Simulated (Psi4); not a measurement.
## CH$_{5}$Si: single-point calculation

CH$_{5}$Si, multiplicity 4, SMILES C[SiH2], computed with HF/3-21G, UHF (Psi4 1.11).

The geometry is that of the parent species in another charge or spin state. The geometry comes from this level: PBE0-D4/def2-TZVP.

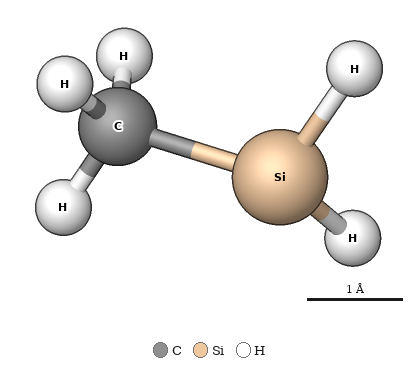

Figure 1. The structure as given in the input (ball-and-stick view, seen at a tilt). Bond lengths as drawn: C–H 1.09 Å, C–Si 1.87 Å and H–Si 1.49 Å.

## Input (input.json)
```
{
  "schema_name": "qcschema_input",
  "schema_version": 1,
  "molecule": {
    "schema_name": "qcschema_molecule",
    "schema_version": 2,
    "symbols": ["C", "Si", "H", "H", "H", "H", "H"],
    "geometry": [-0.23168042, -1.51782802, 0.17990193, 0.33296974, 1.95548859, 0.593374, -0.38701591, -1.99347209, -1.82660927, 1.32129651, -2.61405815, 0.98171272, -1.97873223, -2.09324963, 1.11399355, -1.79807441, 3.48919032, -0.42651119, 2.74123672, 2.77411795, -0.61605072],
    "molecular_charge": 0,
    "molecular_multiplicity": 4,
    "fix_symmetry": "c1"
  },
  "driver": "energy",
  "model": {
    "method": "scf",
    "basis": "3-21G"
  },
  "keywords": {
    "reference": "uhf",
    "puream": true,
    "e_convergence": 1e-09,
    "d_convergence": 1e-08,
    "scf_type": "pk",
    "maxiter": 100,
    "scf_properties": ["WIBERG_LOWDIN_INDICES", "MULLIKEN_CHARGES", "LOWDIN_CHARGES"]
  }
}
```

Launch command:
```bash
psi4 --qcschema input.json -n 1 --memory 2200MB
```

## Log
```
Psi4 1.11 release

   => Loading Basis Set <=

    Name: 3-21G
    Role: ORBITAL
    Keyword: BASIS

         ---------------------------------------------------------
                                   SCF
                              UHF Reference
                        1 Threads,   2098 MiB Core
         ---------------------------------------------------------

  ==> Geometry <==

    Molecular point group: c1
    Full point group: C1

    Geometry (in Bohr), charge = 0, multiplicity = 4:

       Center              X                  Y                   Z               Mass
    ------------   -----------------  -----------------  -----------------  -----------------
         C           -0.374589954704    -2.318736322577    -0.219513078434    12.000000000000
         SI           0.190060205296     1.154580287423     0.193958991566    27.976926534650
         H           -0.529925444704    -2.794380392577    -2.226024278434     1.007825032230
         H            1.178386975296    -3.414966452577     0.582297711566     1.007825032230
         H           -2.121641764704    -2.894157932577     0.714578541566     1.007825032230
         H           -1.940983944704     2.688282017423    -0.825926198434     1.007825032230
         H            2.598327185296     1.973209647423    -1.015465728434     1.007825032230

  Running in c1 symmetry.

  Rotational constants: A =      2.43780  B =      0.39214  C =      0.37297 [cm^-1]
  Rotational constants: A =  73083.40448  B =  11756.09878  C =  11181.40587 [MHz]
  Nuclear repulsion =   55.683077169544077

  Charge       = 0
  Multiplicity = 4
  Electrons    = 25
  Nalpha       = 14
  Nbeta        = 11

  ==> Algorithm <==

  SCF Algorithm Type is PK.
  DIIS enabled.
  MOM disabled.
  Fractional occupation disabled.
  Guess Type is SAD.
  Energy threshold   = 1.00e-09
  Density threshold  = 1.00e-08
  Integral threshold = 1.00e-12

  ==> Primary Basis <==

  Basis Set: 3-21G
    Blend: 3-21G
    Number of shells: 22
    Number of basis functions: 32
    Number of Cartesian functions: 32
    Spherical Harmonics?: true
    Max angular momentum: 1

  ==> Integral Setup <==

  Using in-core PK algorithm.
   Calculation information:
      Number of atoms:                   7
      Number of AO shells:              22
      Number of primitives:             39
      Number of atomic orbitals:        32
      Number of basis functions:        32

      Integral cutoff                 1.00e-12
      Number of threads:                 1

  Performing in-core PK
  Using 279312 doubles for integral storage.
  We computed 31570 shell quartets total.
  Whereas there are 32131 unique shell quartets.

  ==> DiskJK: Disk-Based J/K Matrices <==

    J tasked:                  Yes
    K tasked:                  Yes
    wK tasked:                  No
    Memory [MiB]:             1573
    Schwarz Cutoff:          1E-12

  Minimum eigenvalue in the overlap matrix is 3.6997156889E-02.
  Reciprocal condition number of the overlap matrix is 8.7637858643E-03.
    Using symmetric orthogonalization.

  ==> Pre-Iterations <==

  SCF Guess: Superposition of Atomic Densities via on-the-fly atomic UHF (no occupation information).

   -------------------------
    Irrep   Nso     Nmo
   -------------------------
     A         32      32
   -------------------------
    Total      32      32
   -------------------------

  ==> Iterations <==

                        Total Energy        Delta E     RMS |[F,P]|

   @UHF iter SAD:  -327.21548255631274   -3.27215e+02   0.00000e+00
   @UHF iter   1:  -327.47661793454671   -2.61135e-01   9.68543e-03 DIIS/ADIIS
   @UHF iter   2:  -327.53602610637500   -5.94082e-02   4.57874e-03 DIIS/ADIIS
   @UHF iter   3:  -327.55253200416752   -1.65059e-02   1.42675e-03 DIIS/ADIIS
   @UHF iter   4:  -327.55947998363587   -6.94798e-03   8.24723e-04 DIIS/ADIIS
   @UHF iter   5:  -327.56466181442647   -5.18183e-03   5.11242e-04 DIIS/ADIIS
   @UHF iter   6:  -327.56712338372211   -2.46157e-03   4.01250e-04 DIIS/ADIIS
   @UHF iter   7:  -327.56967333113806   -2.54995e-03   2.81249e-04 DIIS/ADIIS
   @UHF iter   8:  -327.57122710373142   -1.55377e-03   1.48567e-04 DIIS/ADIIS
   @UHF iter   9:  -327.57142426954101   -1.97166e-04   8.92593e-05 DIIS
   @UHF iter  10:  -327.57148571827219   -6.14487e-05   5.78016e-05 DIIS
   @UHF iter  11:  -327.57149203926605   -6.32099e-06   1.32798e-05 DIIS
   @UHF iter  12:  -327.57149281933977   -7.80074e-07   6.87427e-06 DIIS
   @UHF iter  13:  -327.57149310215016   -2.82810e-07   7.13009e-06 DIIS
   @UHF iter  14:  -327.57149288765390    2.14496e-07   6.72827e-06 DIIS
   @UHF iter  15:  -327.57149166838070    1.21927e-06   5.06749e-06 DIIS
   @UHF iter  16:  -327.57149154355790    1.24823e-07   1.43064e-06 DIIS
   @UHF iter  17:  -327.57149153834303    5.21487e-09   6.09205e-07 DIIS
   @UHF iter  18:  -327.57149153997659   -1.63357e-09   3.39048e-07 DIIS
   @UHF iter  19:  -327.57149154118207   -1.20548e-09   2.36740e-07 DIIS
   @UHF iter  20:  -327.57149154221753   -1.03546e-09   1.26272e-07 DIIS
   @UHF iter  21:  -327.57149154252204   -3.04510e-10   3.44219e-08 DIIS
   @UHF iter  22:  -327.57149154253710   -1.50635e-11   1.43655e-08 DIIS
   @UHF iter  23:  -327.57149154253875   -1.64846e-12   9.18321e-09 DIIS
  Energy and wave function converged.

  ==> Post-Iterations <==

   @Spin Contamination Metric:   2.253496065E-02
   @S^2 Expected:                3.750000000E+00
   @S^2 Observed:                3.772534961E+00
   @S   Expected:                1.500000000E+00
   @S   Observed:                1.500000000E+00

    Orbital Energies [Eh]
    ---------------------

    Alpha Occupied:

       1A    -68.326626     2A    -11.162441     3A     -6.137651
       4A     -4.236103     5A     -4.235582     6A     -4.228936
       7A     -0.969873     8A     -0.786664     9A     -0.634893
      10A     -0.575522    11A     -0.557619    12A     -0.502840
      13A     -0.351279    14A     -0.091410

    Alpha Virtual:

      15A      0.161138    16A      0.186719    17A      0.310569
      18A      0.310679    19A      0.315873    20A      0.429759
      21A      0.452920    22A      0.484007    23A      0.559720
      24A      0.973444    25A      0.995621    26A      1.065468
      27A      1.197705    28A      1.228736    29A      1.335223
      30A      1.349643    31A      1.363544    32A      1.955023

    Beta Occupied:

       1A    -68.317798     2A    -11.161619     3A     -6.125136
       4A     -4.219939     5A     -4.217672     6A     -4.211194
       7A     -0.957024     8A     -0.612719     9A     -0.563784
      10A     -0.557786    11A     -0.424549

    Beta Virtual:

      12A     -0.121794    13A      0.066673    14A      0.209824
      15A      0.259423    16A      0.303294    17A      0.317992
      18A      0.321874    19A      0.334903    20A      0.471671
      21A      0.514042    22A      0.566675    23A      0.596183
      24A      0.987862    25A      1.004691    26A      1.069798
      27A      1.306875    28A      1.309244    29A      1.360859
      30A      1.373779    31A      1.397031    32A      1.962104

    Final Occupation by Irrep:
              A
    DOCC [    11 ]
    SOCC [     3 ]
    NA   [    14 ]
    NB   [    11 ]

  @UHF Final Energy:  -327.57149154253875

   => Energetics <=

    Nuclear Repulsion Energy =             55.6830771695440774
    One-Electron Energy =                -562.3424784551029916
    Two-Electron Energy =                 179.0879097430201909
    Total Energy =                       -327.5714915425387517

  UHF NO Occupations:
  HONO-2 :   12  A 1.0000000
  HONO-1 :   13  A 1.0000000
  HONO-0 :   14  A 1.0000000
  LUNO+0 :   15  A 0.0104228
  LUNO+1 :   16  A 0.0007244
  LUNO+2 :   17  A 0.0001322
  LUNO+3 :   18  A 0.0000284

Computation Completed

Properties will be evaluated at   0.000000,   0.000000,   0.000000 [a0]

Properties computed using the SCF density matrix

 Multipole Moments:

 ------------------------------------------------------------------------------------
     Multipole            Electronic (a.u.)      Nuclear  (a.u.)        Total (a.u.)
 ------------------------------------------------------------------------------------

 L = 1.  Multiply by 2.5417464519 to convert [e a0] to [Debye]
 Dipole X            :          0.2987645           -0.4025338           -0.1037693
 Dipole Y            :          1.6373451           -2.1903070           -0.5529619
 Dipole Z            :          0.9418041           -1.3721925           -0.4303884
 Magnitude           :                                                    0.7083566

 ------------------------------------------------------------------------------------
  Mulliken Charges: (a.u.)
   Center  Symbol    Alpha    Beta     Spin     Total
       1     C     3.46433  3.58282 -0.11849 -1.04715
       2    SI     7.79309  5.96105  1.83204  0.24586
       3     H     0.41889  0.36493  0.05395  0.21618
       4     H     0.37538  0.37083  0.00456  0.25379
       5     H     0.37540  0.37076  0.00463  0.25384
       6     H     0.78627  0.17509  0.61117  0.03864
       7     H     0.78664  0.17452  0.61213  0.03884

   Total alpha = 14.00000, Total beta = 11.00000, Total charge = -0.00000

  Lowdin Charges: (a.u.)
   Center  Symbol    Alpha    Beta     Spin     Total
       1     C     3.32356  3.30400  0.01956 -0.62755
       2    SI     7.80635  5.99797  1.80838  0.19567
       3     H     0.46703  0.42443  0.04260  0.10853
       4     H     0.43810  0.42741  0.01069  0.13449
       5     H     0.43808  0.42736  0.01072  0.13456
       6     H     0.76321  0.20968  0.55353  0.02712
       7     H     0.76367  0.20915  0.55451  0.02718

  Total alpha = 14.00000, Total beta = 11.00000, Total charge = -0.00000

  Wiberg Bond Indices using Orthogonal Lowdin Orbitals:

  Total Bond Index:
  Irrep: 1 Size: 7 x 7

                 1                   2                   3                   4                   5

    1     0.00000000000000     0.96371628488976     0.94778554263882     0.94964088558929     0.94953954658557
    2     0.96371628488976     0.00000000000000     0.04157029399382     0.03125076212531     0.03132548104250
    3     0.94778554263882     0.04157029399382     0.00000000000000     0.00697495721275     0.00697838399064
    4     0.94964088558929     0.03125076212531     0.00697495721275     0.00000000000000     0.00743918612809
    5     0.94953954658557     0.03132548104250     0.00697838399064     0.00743918612809     0.00000000000000
    6     0.04407145865928     0.55433546189859     0.00021905634950     0.00259471982743     0.00253571573579
    7     0.04405382683186     0.55328531473913     0.00021754393659     0.00252805951467     0.00259882159882

                 6                   7

    1     0.04407145865928     0.04405382683186
    2     0.55433546189859     0.55328531473913
    3     0.00021905634950     0.00021754393659
    4     0.00259471982743     0.00252805951467
    5     0.00253571573579     0.00259882159882
    6     0.00000000000000     0.10180882658914
    7     0.10180882658914     0.00000000000000

  Alpha Contribution:
  Irrep: 1 Size: 7 x 7

                 1                   2                   3                   4                   5

    1     0.00000000000000     0.43609743806696     0.47894580080582     0.48150176908703     0.48146708626599
    2     0.43609743806696     0.00000000000000     0.02070519763408     0.01059411594026     0.01061865320770
    3     0.47894580080582     0.02070519763408     0.00000000000000     0.00360410825629     0.00360688429646
    4     0.48150176908703     0.01059411594026     0.00360410825629     0.00000000000000     0.00337852407086
    5     0.48146708626599     0.01061865320770     0.00360688429646     0.00337852407086     0.00000000000000
    6     0.03663386599548     0.31581503562800     0.00009142948001     0.00255612576187     0.00109855337813
    7     0.03667266585542     0.31531404107844     0.00009059297420     0.00109348107051     0.00256069073629

                 6                   7

    1     0.03663386599548     0.03667266585542
    2     0.31581503562800     0.31531404107844
    3     0.00009142948001     0.00009059297420
    4     0.00255612576187     0.00109348107051
    5     0.00109855337813     0.00256069073629
    6     0.00000000000000     0.01677640523252
    7     0.01677640523252     0.00000000000000

  Beta Contribution:
  Irrep: 1 Size: 7 x 7

                 1                   2                   3                   4                   5

    1     0.00000000000000     0.52761884682280     0.46883974183299     0.46813911650226     0.46807246031957
    2     0.52761884682280     0.00000000000000     0.02086509635975     0.02065664618505     0.02070682783480
    3     0.46883974183299     0.02086509635975     0.00000000000000     0.00337084895646     0.00337149969418
    4     0.46813911650226     0.02065664618505     0.00337084895646     0.00000000000000     0.00406066205723
    5     0.46807246031957     0.02070682783480     0.00337149969418     0.00406066205723     0.00000000000000
    6     0.00743759266379     0.23852042627059     0.00012762686950     0.00003859406557     0.00143716235767
    7     0.00738116097644     0.23797127366068     0.00012695096239     0.00143457844415     0.00003813086254

                 6                   7

    1     0.00743759266379     0.00738116097644
    2     0.23852042627059     0.23797127366068
    3     0.00012762686950     0.00012695096239
    4     0.00003859406557     0.00143457844415
    5     0.00143716235767     0.00003813086254
    6     0.00000000000000     0.08503242135662
    7     0.08503242135662     0.00000000000000

  Atomic Valences:

 #  #
 Irrep: 1
      1:    3.898807545194575
      2:    2.175483598689118
      3:    1.003745778122127
      4:    1.000428570397547
      5:    1.000417135081415
      6:    0.705565239059732
      7:    0.704492393210206

	total time  =          1 seconds =       0.02 minutes

    Psi4 run time: 0:00:00.35
```

## File result.json
```
{
 "driver": "energy",
 "model": {
  "method": "scf",
  "basis": "3-21G"
 },
 "success": true,
 "return_result": -327.57149154253875,
 "properties": {
  "calcinfo_nbasis": 32,
  "calcinfo_nmo": 32,
  "calcinfo_nalpha": 14,
  "calcinfo_nbeta": 11,
  "calcinfo_natom": 7,
  "nuclear_repulsion_energy": 55.68307716954408,
  "return_energy": -327.57149154253875,
  "scf_one_electron_energy": -562.342478455103,
  "scf_two_electron_energy": 179.0879097430202,
  "scf_dipole_moment": [-0.10376930971849196, -0.5529619080567514, -0.4303884090433838],
  "scf_total_energy": -327.57149154253875,
  "scf_iterations": 23
 }
}
```

## Results in brief

- outcome: converged
- total energy: −327.571492 hartree
- basis functions: 32
- ⟨S²⟩: 3.773
- dipole moment: 1.80 D
- hardware: 1 thread of AMD EPYC (Zen 5), 16 GiB of memory available, shared host
- wall time: 0.9 s
- peak memory: 0.18 GiB
